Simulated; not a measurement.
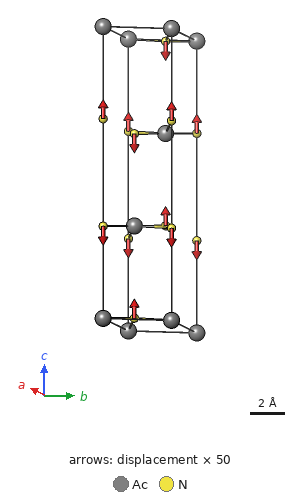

This is a relaxation of a crystal of AcN2 (built on the CdCl2 type) (coarse preliminary run). The starting structure is drawn; red arrows show the displacements (the part carried along by the change of the cell is left out), 50 times their true length.

The picture is a ball-and-stick view of the conventional cell (3 times the calculation's cell), seen from a free direction. Lengths and directions refer to the drawn axes.

Case: volume 28.423 Å^3/atom.

All numbers below come from DFT PBEsol, scalar-relativistic, plane waves, PAW. Settings: plane-wave cutoff 600 eV; k-point mesh 6 × 6 × 6; occupations gaussian; smearing width 0.05 eV; no spin polarisation; cell relaxed at fixed volume; force threshold 0.04 eV/Å; at most 40 steps.

Q: Atoms of which element are displaced furthest, and by how much?

A: Nitrogen: up to 0.024 Å, against 0.000 Å for actinium.

Q: What happened in the run?

A: The largest moves relative to the cell, 0.024 Å, are those of N atoms. Ac stays in place. The drawn cell changes at constant volume: a = b 4.095 → 4.162 Å (+1.6 %), c 17.613 → 17.050 Å (−3.2 %). Some distances before and after: Ac–N 2.384 → 2.424 Å. The space group stays R-3m (No. 166). Over 1 accepted move (2 points after the start) the energy falls by 13.1 meV per atom. The largest force component goes from 0.11 to 0.0097 eV/Å. Pressure: 2.34 GPa at the start and −0.34 GPa at the end. At 1 point the geometry stayed and the basis and grid were re-selected for the new cell (energy shift of less than 0.05 meV per atom at most each time). The run took roughly 70 core-seconds on a shared host.
